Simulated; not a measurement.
System: CH$_{5}$AlClNO.

```xyz
10

Al   -0.4497    0.1944    0.6379
N     1.1479   -0.9620    0.2987
O    -1.4515   -0.1560   -0.7211
C    -0.8826    1.2060   -0.8876
H     1.1065   -1.1720   -0.6957
Cl   -0.6861   -0.0123    2.7251
H     1.1018   -1.8380    0.8120
H     2.0445   -0.5330    0.5037
H    -1.6558    1.9768   -0.8806
H    -0.2749    1.2960   -1.7924
```

The product side of a reaction path; geometry: PBE0-D4/def2-TZVP.

Computed with an electronic-structure code, RKS PBE0-D4/def2-TZVPP.

Q: What will maps of the electron density and electron localisation function show?

A: C–Al (1.88 Å): ρ is about 0.68 e/Å³ halfway; the ELF peaks at about 0.80 in the valence shell of C, 0.7 Å from its nucleus, and is about 0.55 at the midpoint.
Al–N (2.00 Å): the density is about 0.55 e/Å³ at the midpoint; the ELF peaks at about 0.95 in the valence shell of N, 0.7 Å from its nucleus, and is about 0.75 at the midpoint.

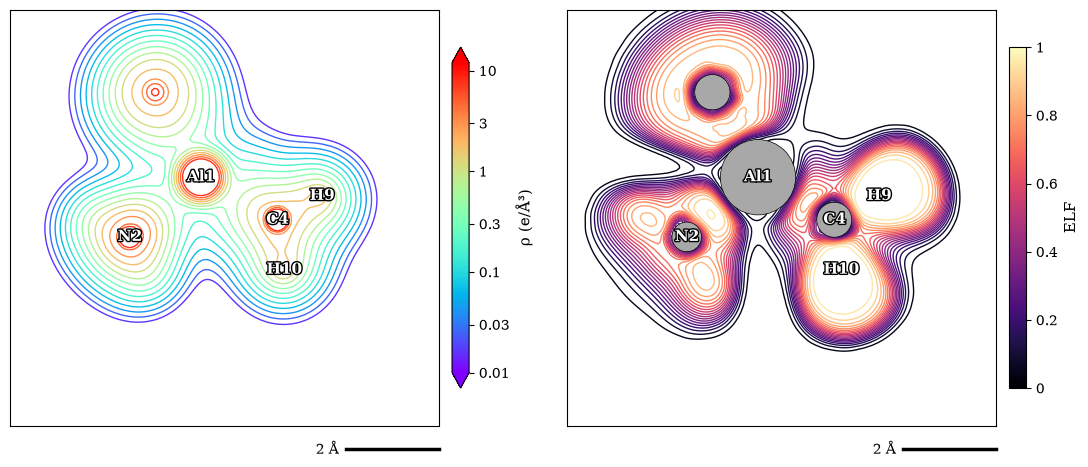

Computed electron density and electron localisation function on the plane of atoms N2, Al1 and C4, in this order. Grey discs cover the atomic cores in the ELF map. 

A run of the PBE0-D4/def2-TZVPP calculation behind this (10 atoms in its input) needed 3.4 s (wall time) on 4 threads of Arm Neoverse V1. Command: `dft run in.yaml --threads 4 --pin off --events-out ev --progress --plain --max-ram 9574MiB`. The host was shared, so the time is rough. The program was a development build.
